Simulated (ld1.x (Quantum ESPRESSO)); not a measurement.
Input of ld1.x (Quantum ESPRESSO) 7.5:

```
 &input
   title='Mo', zed=42., rel=1, dft='PZ', iswitch=3,
   config='[Kr] 4d5 4f-2 5s1 5p0',
   nld=4, rlderiv=3.60, eminld=-5.0, emaxld=5.0, deld=0.02
 /
 &inputp
   pseudotype=3, lpaw=.true., tm=.true., lloc=3,
   nlcc=.true., new_core_ps=.true., rcore=1.20,
   which_augfun='BESSEL', rmatch_augfun=1.10,
   file_pseudopw='Mo.UPF', file_wfcaegen='ae.wfc', file_wfcncgen='nc.wfc', file_beta='beta', file_chi='chi', file_wfcusgen='us.wfc'
 /
7
5S  1  0   1.00   0.00  3.05  3.30  0.0
5S  1  0   0.00   5.83  3.05  3.30  0.0
4P  2  1   6.00   0.00  1.65  1.85  0.0
5P  3  1   0.00   0.00  1.65  1.85  0.0
4D  3  2   5.00   0.00  1.35  1.70  0.0
4D  3  2   0.00   1.90  1.35  1.70  0.0
4F  4  3  -2.00  -0.15  3.20  3.20  0.0
 &test
   configts(1)='4p6 4d5 5s1 5p0'
 /
```

Launched with:
```bash
ld1.x < Mo.in > Mo.out
```

Functional and relativity: LDA (PZ), scalar-relativistic.

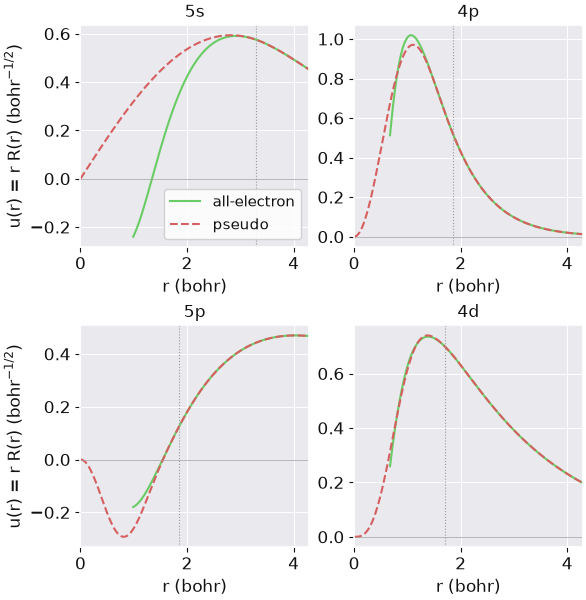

Pseudo-waves (dashed) against the all-electron radial functions (solid). Dotted lines mark the matching radii. The all-electron curves start outside the innermost oscillations, which aren't drawn.

Pseudo-waves: 5s has no node; 4p has no node; 5p has a node at about 1.5 bohr; 4d has no node. A node in 5p is allowed, since a lower shell of the same l is also in the valence.

- Cutoffs needed: 35 Ry and 55 Ry (the cutoffs, on a coarse ladder, from which the occupation-weighted sum of valence levels, in a spherical-Bessel basis at the reference potential, stays within 10 and 1 mRy of its value at 400 Ry)
- Ghost test: ghost state below the valence levels: s at -7.3 eV (spherical-Bessel basis up to 400 Ry, 20 bohr box)
- Configuration tests: test run stopped at test 3 of 9 (negative rho)
- Lowest eigenvalue of the overlap operator: 0.0053 (s channel)

The run behind this took 1.4 s of wall time on one thread (processor not recorded).
